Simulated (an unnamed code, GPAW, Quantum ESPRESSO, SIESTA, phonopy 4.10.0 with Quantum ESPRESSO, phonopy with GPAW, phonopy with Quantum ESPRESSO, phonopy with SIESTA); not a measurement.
# KCd (Pm-3m): zone-centre modes from displaced atoms

Is this structure of KCd (Pm-3m) stable at the zone centre, and do the programs agree?

Main program and level: Quantum ESPRESSO 7.5; DFT LDA, scalar-relativistic, plane waves, JTH PAW pseudopotentials (first level).

The structure was built from a prototype and need not be the compound's stable phase.

### Step 1. Starting point

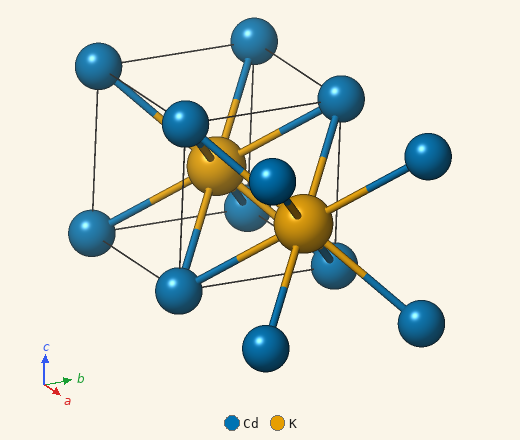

Start, viewed slightly off an axis; cadmium blue, potassium orange. 2×1×1 cells are drawn. Some periodic images of atoms are drawn too.

Coordinates:

```cif
data_structure
_symmetry_space_group_name_H-M 'Pm-3m'
_symmetry_Int_Tables_number 221
_cell_length_a 4.4698
_cell_length_b 4.4698
_cell_length_c 4.4698
_cell_angle_alpha 90.000
_cell_angle_beta 90.000
_cell_angle_gamma 90.000
_cell_volume 89.30
loop_
_atom_site_label
_atom_site_type_symbol
_atom_site_symmetry_multiplicity
_atom_site_Wyckoff_symbol
_atom_site_fract_x
_atom_site_fract_y
_atom_site_fract_z
_atom_site_occupancy
Cd1 Cd 1 a 0.00000 0.00000 0.00000 1
K1 K 1 b 0.50000 0.50000 0.50000 1
```

### Step 2. A first look

A cheap run with smearing and empty bands tells whether the crystal has a gap, which sets the smearing width and the k meshes later on.

This step: DFT LDA, scalar-relativistic, plane waves, PAW; PAW set soft_1 (unnamed code).

input.yaml

```yaml
crystal:
  lattice:
    - [4.46975604, 0.0, 0.0]
    - [0.0, 4.46975604, 0.0]
    - [0.0, 0.0, 4.46975604]
  atoms:
    - { symbol: Cd, position: [0.0, 0.0, 0.0] }
    - { symbol: K, position: [0.5, 0.5, 0.5] }
kpoints:
  mp_grid: { grid: [4, 4, 4] }
hamiltonian:
  xc: lda
  pseudopotentials: { kind: paw, paw: { folder: soft_1 }, xc_functional: pbe }
scf:
  occupations: { method: gaussian, width: 0.1 }
output:
  forces: true
  stress: true
  eigenvalues: true
```

Started as:

```bash
dft run input.yaml --threads 4 --pin off --max-ram 9216MiB --backend cpu --events-out ev --progress --plain --runs-dir out
```

Numbers of over 12 decimals in the logs are rounded to 6 here.

The log of the run:

```text
Engine: dft, aarch64-unknown-linux-gnu
Pseudopotentials: kind: paw
Pseudopotential: Cd, paw, valence charge 20, recommended cutoff 420 eV (normal), soft_1/Cd.paw
Pseudopotential: K, paw, valence charge 9, recommended cutoff 420 eV (normal), soft_1/K.paw
Functional definition: SPW92
  exchange = slater_x
  correlation = pw_c
Crystal: 2 atoms, lattice volume = 89.300 Å³
Basis set: ecut = 420 eV, 1743 PW (Γ)
Bands: 19, of which v1, the nominal top of the filled ones, is band 15 counted from 1 (14 counted from 0)
Symmetry: 48 space group operations
Space group: Pm-3m (ITA 221), of the structure as read, at distance tolerance 4.5e-5 Å
k-points: 10 of 64
Non-local potential: Cd, projectors of the file, l = 0: 3, l = 1: 2, l = 2: 2, l = 3: 1
Non-local potential: K, projectors of the file, l = 0: 3, l = 1: 2, l = 2: 2
PAW form: soft (Blöchl's): semilocal exchange-correlation on the pseudo side does not see the compensation charge
[...]
E_ewald      = -2663.334077
  E_core_change = 1.024070  (= ΣΔE_core)
  E_smearing   = -0.008901  (= −TS)
  E_closure    = 0.000000  (closes the sum)
  Σ components = -9613.896415   (vs F -9613.896415, Δ=0.00e0)
--- Forces (eV/Å), atoms counted from 1 ---
  atom   1  Cd    -0.00000000     0.00000000    -0.00000000
  atom   2  K      0.00000000    -0.00000000     0.00000000
  max |Σ_I F_I| component: 2.73e-29 eV/Å
--- Stress (GPa, compression-positive) ---
       -2.285908      -0.000000       0.000000
        0.000000      -2.285908       0.000000
        0.000000       0.000000      -2.285908
  P = ⅓ Tr σ = -2.2859 GPa (-22.859 kbar)
--- Band table (eV; the first three rows and the last of 10) ---
  k-point 0: bands = [... 11 lower, -4.2071, -4.2071, -0.2022, 7.5331, 7.5331, 7.6520, 7.6520, 7.6520]
  k-point 1: bands = [... 11 lower, -4.2151, -4.2057, 0.2437, 4.8488, 7.6077, 7.6077, 7.8024, 8.8358]
  k-point 2: bands = [... 11 lower, -4.2044, -4.1998, 0.9959, 3.1964, 7.5443, 7.5443, 8.1843, 10.3658]
  k-point 9: bands = [... 11 lower, -4.1604, -4.1604, 2.7484, 4.9078, 4.9078, 4.9078, 8.3151, 8.3151]
[key lines of the parts left out:]
SCF converged after 7 iterations
Free energy (F): -9613.896415 eV
Fermi energy:    4.661081 eV
```

Elapsed: 0.43 s, on 4 threads of Arm Neoverse V2, shared host; peak memory 0.3 GiB.

Worked out from the results:

- pressure: -2.286 GPa
- volume per atom: 44.65 Å³
- gap on the k-mesh: 0 eV

No gap opens on this mesh, so smearing is kept; the start stands at -2.3 GPa.

### Step 3. Relaxing the cell, Quantum ESPRESSO LDA

A level has its own equilibrium cell, which is sought here; levels that aren't relaxed below take the first one's cell. Plane waves with JTH PAW potentials: the basis doesn't move with the atoms and converges with the cutoff.

This step: DFT LDA, scalar-relativistic, plane waves, JTH PAW pseudopotentials (Quantum ESPRESSO 7.5).

relax.py

```python
import os
import numpy as np
from ase.io import read, write
from ase.calculators.espresso import Espresso, EspressoProfile
from ase.constraints import FixSymmetry
from ase.optimize import BFGS
from ase.filters import FrechetCellFilter

def calculator(label):
    return Espresso(profile=EspressoProfile(command='mpirun -n 4 pw.x -nk 4', pseudo_dir=os.path.abspath('pseudo')), directory=label,
                    pseudopotentials={'Cd': 'Cd.upf', 'K': 'K.upf'}, kpts=(10, 10, 10),
                    input_data=dict(ecutwfc=54.0, ecutrho=270.0, occupations='smearing', smearing='fd', degauss=0.00735, conv_thr=1e-10,
                                    mixing_beta=0.7, electron_maxstep=200, tprnfor=True, tstress=True, disk_io='none'))

atoms = read('POSCAR')
atoms.set_constraint(FixSymmetry(atoms, symprec=1e-3))
atoms.calc = calculator('relax')
opt = BFGS(FrechetCellFilter(atoms), trajectory='relax.traj')
if not opt.run(fmax=0.002, steps=80):
    raise RuntimeError('relaxation not converged')
print('cell', atoms.cell.cellpar().round(4), 'volume per atom', round(atoms.get_volume() / len(atoms), 4))
```

POSCAR

```
Cd K 
 1.0000000000000000
     4.4697560400000000    0.0000000000000000    0.0000000000000000
     0.0000000000000000    4.4697560400000000    0.0000000000000000
     0.0000000000000000    0.0000000000000000    4.4697560400000000
 Cd  K  
   1   1
Direct
  0.0000000000000000  0.0000000000000000  0.0000000000000000
  0.5000000000000000  0.5000000000000000  0.5000000000000000
```

Started as:

```bash
python relax.py
```

The log of the run:

```text
[clock times left out]
Step          Energy          fmax
BFGS:    0    -6552.566243        0.597964
BFGS:    1    -6552.580510        0.581406
BFGS:    2    -6552.741599        0.068273
BFGS:    3    -6552.744995        0.027416
BFGS:    4    -6552.744639        0.000644
cell [ 4.0575  4.0575  4.0575 90.     90.     90.    ] volume per atom 33.3993
```

Step by step:

```tsv
step	energy less that of the first step (eV)	volume (Å³)
1	0.0000	89.30
2	-0.0143	88.16
3	-0.1754	65.31
4	-0.1788	67.40
5	-0.1784	66.80
```

```tsv
conventional cell, symmetrised	before	after	change
a (Å)	4.470	4.057	-9.2 %
b (Å)	4.470	4.057	-9.2 %
c (Å)	4.470	4.057	-9.2 %
volume (Å³/atom)	44.65	33.40	-25.2 %
```

Final coordinates:

```cif
data_structure
_symmetry_space_group_name_H-M 'P 1'
_symmetry_Int_Tables_number 1
_cell_length_a 4.0575
_cell_length_b 4.0575
_cell_length_c 4.0575
_cell_angle_alpha 90.000
_cell_angle_beta 90.000
_cell_angle_gamma 90.000
_cell_volume 66.80
loop_
_atom_site_label
_atom_site_type_symbol
_atom_site_fract_x
_atom_site_fract_y
_atom_site_fract_z
_atom_site_occupancy
Cd1 Cd 0.00000 0.00000 0.00000 1
K2 K 0.50000 0.50000 0.50000 1
```

Worked out from the results:

| Item | Value |
| --- | --- |
| volume per atom | 33.40 Å³ |

The cutoff is raised for this step, since the stress converges more slowly than the forces and a low one would shrink the cell.

### Step 4. Displaced cells, Quantum ESPRESSO LDA (own cell)

At the zone centre all cells move alike, so single atoms of the unit cell are moved, by 0.01 Å along the few directions that symmetry leaves unlike.

forces.py

```python
import os
import numpy as np
from ase.io import read, write
from ase.calculators.espresso import Espresso, EspressoProfile
from glob import glob

def calculator(label):
    return Espresso(profile=EspressoProfile(command='mpirun -n 4 pw.x -nk 4', pseudo_dir=os.path.abspath('pseudo')), directory=label,
                    pseudopotentials={'Cd': 'Cd.upf', 'K': 'K.upf'}, kpts=(10, 10, 10),
                    input_data=dict(ecutwfc=40.0, ecutrho=200.0, occupations='smearing', smearing='fd', degauss=0.00735, conv_thr=1e-10,
                                    mixing_beta=0.7, electron_maxstep=200, tprnfor=True, tstress=False, disk_io='none'))

forces = []
for name in sorted(glob('POSCAR-*')):
    atoms = read(name, format='vasp')
    atoms.calc = calculator(name.replace('POSCAR', 'disp'))
    forces.append(atoms.get_forces())
    print(name, 'energy', round(atoms.get_potential_energy(), 6), 'eV  largest force', round(float(abs(forces[-1]).max()), 5), 'eV/A', flush=True)
np.save('forces.npy', np.array(forces))
```

POSCAR

```
Cd K 
 1.0000000000000000
     4.0574733999999983    0.0000000000000000    0.0000000000000000
     0.0000000000000000    4.0574733999999983    0.0000000000000000
     0.0000000000000000    0.0000000000000000    4.0574733999999983
 Cd  K  
   1   1
Direct
  0.0000000000000000  0.0000000000000000  0.0000000000000000
  0.5000000000000000  0.5000000000000000  0.5000000000000000
```

displace.py

```python
import phonopy
from phonopy.interface.calculator import read_crystal_structure, write_supercells_with_displacements

cell, info = read_crystal_structure('POSCAR', interface_mode='vasp')
ph = phonopy.Phonopy(cell, supercell_matrix=[1, 1, 1], primitive_matrix='P')
ph.generate_displacements(distance=0.01)
write_supercells_with_displacements('vasp', ph.supercell, ph.supercells_with_displacements)
ph.save('phonopy_disp.yaml')
print(len(ph.supercells_with_displacements), 'displaced supercells of', len(ph.supercell), 'atoms')
```

Started as:

```bash
python displace.py
python forces.py
```

The log of the run:

```text
POSCAR-001 energy -6552.728894 eV  largest force 0.01258 eV/A
POSCAR-002 energy -6552.728894 eV  largest force 0.01259 eV/A
```

The largest force component is 0.013 eV/Å. The forces are taken at 40 Ry, well under the cutoff of the relaxation, so they carry a larger basis error.

### Step 5. From forces to phonons, Quantum ESPRESSO LDA (own cell)

Forces over shifts give the constants, symmetry fills in the rest, and the drift of the forces is removed so that the acoustic modes vanish at Γ.

phonons.py

```python
import numpy as np
import phonopy

ph = phonopy.load('phonopy_disp.yaml', produce_fc=False, is_nac=False)
f = np.load('forces.npy')
ph.forces = f - f.mean(axis=1, keepdims=True)
ph.produce_force_constants()
ph.symmetrize_force_constants()
ph.run_qpoints([[0, 0, 0]])
print('THz', np.round(ph.qpoints.frequencies[0], 3))
ph.set_irreps([0, 0, 0], degeneracy_tolerance=0.05)
ph.show_irreps()
```

Started as:

```bash
python phonons.py
```

The log of the run:

```text
THz [0.    0.    0.    3.256 3.256 3.256]

-------------------------------
  Irreducible representations
-------------------------------
q-point: [0. 0. 0.]
Point group: m-3m
Point group at q-point: m-3m

Original rotation matrices:

     1         2         3         4         5         6
 --------  --------  --------  --------  --------  --------
  1  0  0  -1  0  0   0 -1  0   0  1  0  -1  0  0   1  0  0
  0  1  0   0 -1  0   1  0  0  -1  0  0   0 -1  0   0  1  0
  0  0  1   0  0 -1   0  0  1   0  0 -1   0  0  1   0  0 -1

     7         8         9        10        11        12
 --------  --------  --------  --------  --------  --------
  0  1  0   0 -1  0   1  0  0  -1  0  0   0 -1  0   0  1  0
 -1  0  0   1  0  0   0 -1  0   0  1  0  -1  0  0   1  0  0
  0  0  1   0  0 -1   0  0 -1   0  0  1   0  0 -1   0  0  1

    13        14        15        16        17        18
 --------  --------  --------  --------  --------  --------
 -1  0  0   1  0  0   0  1  0   0 -1  0   0  0  1   0  0 -1
  0  1  0   0 -1  0   1  0  0  -1  0  0   1  0  0  -1  0  0
  0  0 -1   0  0  1   0  0 -1   0  0  1   0  1  0   0 -1  0

    19        20        21        22        23        24
 --------  --------  --------  --------  --------  --------
  0  0  1   0  0 -1   0  0  1   0  0 -1   0  0  1   0  0 -1
  0 -1  0   0  1  0  -1  0  0   1  0  0   0  1  0   0 -1  0
  1  0  0  -1  0  0   0 -1  0   0  1  0  -1  0  0   1  0  0

    25        26        27        28        29        30
 --------  --------  --------  --------  --------  --------
  0  0 -1   0  0  1   0  0 -1   0  0  1   0  0 -1   0  0  1
  1  0  0  -1  0  0   0 -1  0   0  1  0  -1  0  0   1  0  0
  0 -1  0   0  1  0  -1  0  0   1  0  0   0  1  0   0 -1  0

    31        32        33        34        35        36
 --------  --------  --------  --------  --------  --------
  0  0 -1   0  0  1   0  1  0   0 -1  0   1  0  0  -1  0  0
[...]
37        38        39        40        41        42
 --------  --------  --------  --------  --------  --------
[...]
43        44        45        46        47        48
 --------  --------  --------  --------  --------  --------
[...]
Transformation matrix:

 1.000  0.000  0.000
 0.000  1.000  0.000
 0.000  0.000  1.000

Rotation matrices after transformation matrix:

     E         i        C4        S4       C4^2       sgh
 --------  --------  --------  --------  --------  --------
[...]
C4        S4       C4^2       sgh       C2        sgd
 --------  --------  --------  --------  --------  --------
[...]
C4^2       sgh       C2        sgd       C3        S6
 --------  --------  --------  --------  --------  --------
[...]
C2        sgd       C3        S6        C4        S4
 --------  --------  --------  --------  --------  --------
[...]
C3        S6        C2        sgd       C3        S6
 --------  --------  --------  --------  --------  --------
[...]
C4        S4        C3        S6        C4        S4
 --------  --------  --------  --------  --------  --------
[...]
0  1  0   0 -1  0   0  0  1   0  0 -1   0  0  1   0  0 -1
  1  0  0  -1  0  0   1  0  0  -1  0  0   0 -1  0   0  1  0

    C3        S6        C2        sgd       C3        S6
 --------  --------  --------  --------  --------  --------
  0 -1  0   0  1  0  -1  0  0   1  0  0   0 -1  0   0  1  0
  0  0  1   0  0 -1   0  0  1   0  0 -1   0  0 -1   0  0  1
 -1  0  0   1  0  0   0  1  0   0 -1  0   1  0  0  -1  0  0

    C2        sgd       C3        S6        C4        S4
 --------  --------  --------  --------  --------  --------
 -1  0  0   1  0  0   0  1  0   0 -1  0   1  0  0  -1  0  0
  0  0 -1   0  0  1   0  0 -1   0  0  1   0  0 -1   0  0  1
  0 -1  0   0  1  0  -1  0  0   1  0  0   0  1  0   0 -1  0

Character table:

  1 (  -0.000): T1u
    ( 3,   0.0) ( 3, 180.0) ( 1,   0.0) ( 1, 180.0) ( 1, 180.0) ( 1,   0.0)
    ( 1,   0.0) ( 1, 180.0) ( 1, 180.0) ( 1,   0.0) ( 1, 180.0) ( 1,   0.0)
    ( 1, 180.0) ( 1,   0.0) ( 1, 180.0) ( 1,   0.0) ( 0,   0.0) ( 0,   0.0)
    ( 1, 180.0) ( 1,   0.0) ( 0,   0.0) ( 0,   0.0) ( 1,   0.0) ( 1, 180.0)
    ( 0,   0.0) ( 0,   0.0) ( 1, 180.0) ( 1,   0.0) ( 0,   0.0) ( 0,   0.0)
    ( 1,   0.0) ( 1, 180.0) ( 0,   0.0) ( 0,   0.0) ( 1,   0.0) ( 1, 180.0)
    ( 0,   0.0) ( 0,   0.0) ( 1, 180.0) ( 1,   0.0) ( 0,   0.0) ( 0,   0.0)
    ( 1, 180.0) ( 1,   0.0) ( 0,   0.0) ( 0,   0.0) ( 1,   0.0) ( 1, 180.0)

  4 (   3.256): T1u
    ( 3,   0.0) ( 3, 180.0) ( 1,   0.0) ( 1, 180.0) ( 1, 180.0) ( 1,   0.0)
    ( 1,   0.0) ( 1, 180.0) ( 1, 180.0) ( 1,   0.0) ( 1, 180.0) ( 1,   0.0)
    ( 1, 180.0) ( 1,   0.0) ( 1, 180.0) ( 1,   0.0) ( 0,   0.0) ( 0,   0.0)
    ( 1, 180.0) ( 1,   0.0) ( 0,   0.0) ( 0,   0.0) ( 1,   0.0) ( 1, 180.0)
    ( 0,   0.0) ( 0,   0.0) ( 1, 180.0) ( 1,   0.0) ( 0,   0.0) ( 0,   0.0)
    ( 1,   0.0) ( 1, 180.0) ( 0,   0.0) ( 0,   0.0) ( 1,   0.0) ( 1, 180.0)
    ( 0,   0.0) ( 0,   0.0) ( 1, 180.0) ( 1,   0.0) ( 0,   0.0) ( 0,   0.0)
    ( 1, 180.0) ( 1,   0.0) ( 0,   0.0) ( 0,   0.0) ( 1,   0.0) ( 1, 180.0)
```

Numbers from this step:

| Property | Result |
| --- | --- |
| highest optical zone-centre mode (no LO-TO term) | 108.6 cm⁻¹ |
| lowest optical zone-centre mode | 108.6 cm⁻¹ |

No LO-TO term; unit eigenvectors of the mass-weighted matrix. Modes at Γ, with each element's share of the kinetic energy:

```tsv
mode	frequency (cm⁻¹)	symmetry	Cd %	K %
1	0.0	T1u	74	26
2	0.0	T1u	74	26
3	0.0	T1u	74	26
4	108.6	T1u	26	74
5	108.6	T1u	26	74
6	108.6	T1u	26	74
```

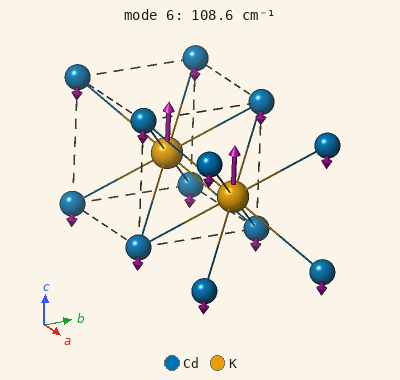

Displacement patterns of mode 6 at Γ; arrows are exaggerated. 2×1×1 cells are drawn. Some periodic images of atoms are drawn too.

The lowest optical mode at Γ lies at 109 cm⁻¹.

### Step 6. The level's own cell, GPAW LDA

A level has its own equilibrium cell, which is sought here; levels that aren't relaxed below take the first one's cell. Plane waves don't move with the atoms and converge with the cutoff; the PAW setups add fixed atomic parts.

This step: DFT LDA, scalar-relativistic, plane waves, GPAW PAW setups (GPAW 26.7.0).

relax.py

```python
import os
import numpy as np
from ase.io import read, write
from gpaw import GPAW, PW, FermiDirac
from ase.constraints import FixSymmetry
from ase.optimize import BFGS
from ase.filters import FrechetCellFilter

def calculator(label):
    return GPAW(mode=PW(650), xc='LDA', kpts={'size': (10, 10, 10), 'gamma': True}, occupations=FermiDirac(0.1),
                convergence={'forces': 1e-4, 'density': 1e-7}, maxiter=200, txt=label + '.txt')

atoms = read('POSCAR')
atoms.set_constraint(FixSymmetry(atoms, symprec=1e-3))
atoms.calc = calculator('relax')
opt = BFGS(FrechetCellFilter(atoms), trajectory='relax.traj')
if not opt.run(fmax=0.002, steps=80):
    raise RuntimeError('relaxation not converged')
print('cell', atoms.cell.cellpar().round(4), 'volume per atom', round(atoms.get_volume() / len(atoms), 4))
```

POSCAR is that of step 4.

Started as:

```bash
mpirun -n 4 gpaw python relax.py
```

The log of the run:

```text
[clock times left out]
Step          Energy          fmax
BFGS:    0       -2.921148        0.009755
BFGS:    1       -2.921153        0.009141
BFGS:    2       -2.921186        0.000073
cell [ 4.062  4.062  4.062 90.    90.    90.   ] volume per atom 33.5104
cell [ 4.062  4.062  4.062 90.    90.    90.   ] volume per atom 33.5104
cell [ 4.062  4.062  4.062 90.    90.    90.   ] volume per atom 33.5104
cell [ 4.062  4.062  4.062 90.    90.    90.   ] volume per atom 33.5104
```

Step by step:

```tsv
step	energy less that of the first step (eV)	volume (Å³)
1	0.0000	66.80
2	0.0000	66.81
3	0.0000	67.02
```

```tsv
conventional cell, symmetrised	before	after	change
a (Å)	4.057	4.062	+0.1 %
b (Å)	4.057	4.062	+0.1 %
c (Å)	4.057	4.062	+0.1 %
volume (Å³/atom)	33.40	33.51	+0.3 %
```

Final coordinates:

```
CELL_PARAMETERS angstrom
4.06197 0.00000 0.00000
0.00000 4.06197 0.00000
0.00000 0.00000 4.06197
ATOMIC_POSITIONS crystal
Cd 0.00000 0.00000 0.00000
K 0.50000 0.50000 0.50000
```

Numbers from this step:

```
volume per atom : 33.51 Å³
```

Its volume is 0.3 % above that of the first level. The cutoff is raised for this step, since the stress converges more slowly than the forces and a low one would shrink the cell.

### Step 7. Forces on displaced atoms, GPAW LDA (own cell)

forces.py

```python
import os
import numpy as np
from ase.io import read, write
from gpaw import GPAW, PW, FermiDirac
from glob import glob
from ase.parallel import parprint, world

def calculator(label):
    return GPAW(mode=PW(600), xc='LDA', kpts={'size': (10, 10, 10), 'gamma': True}, occupations=FermiDirac(0.1),
                convergence={'forces': 1e-4, 'density': 1e-7}, maxiter=200, txt=label + '.txt')

forces = []
for name in sorted(glob('POSCAR-*')):
    atoms = read(name, format='vasp')
    atoms.calc = calculator(name.replace('POSCAR', 'disp'))
    forces.append(atoms.get_forces())
    parprint(name, 'energy', round(atoms.get_potential_energy(), 6), 'eV  largest force', round(float(abs(forces[-1]).max()), 5), 'eV/A', flush=True)
if world.rank == 0:
    np.save('forces.npy', np.array(forces))
```

POSCAR

```
Cd K 
 1.0000000000000000
     4.0619700999999999    0.0000000000000000    0.0000000000000000
     0.0000000000000000    4.0619700999999999    0.0000000000000000
     0.0000000000000000    0.0000000000000000    4.0619700999999999
 Cd  K  
   1   1
Direct
  0.0000000000000000  0.0000000000000000  0.0000000000000000
  0.5000000000000000  0.5000000000000000  0.5000000000000000
```

displace.py is that of step 4.

Started as:

```bash
python displace.py
mpirun -n 4 gpaw python forces.py
```

The log of the run:

```text
POSCAR-001 energy -2.894728 eV  largest force 0.01232 eV/A
POSCAR-002 energy -2.894728 eV  largest force 0.01232 eV/A
```

Numbers from this step:

```yaml
net_force_left_over_by_displaced_cell: 0, 0 eV/Å
```

The largest force component is 0.012 eV/Å.

[end of part 1 of 2]

[Host names and launcher messages were left out of these logs when they were recorded.]

[Logs are printed without paths, hosts, clocks, repeated set-up lines and the standing remarks that a program may print on its own settings, such as how far it seeks lower states.]

[Hosts, paths, dates, database ids (printed as entryN), source tags and the programs' standing remarks are cut or masked in the printed files.]
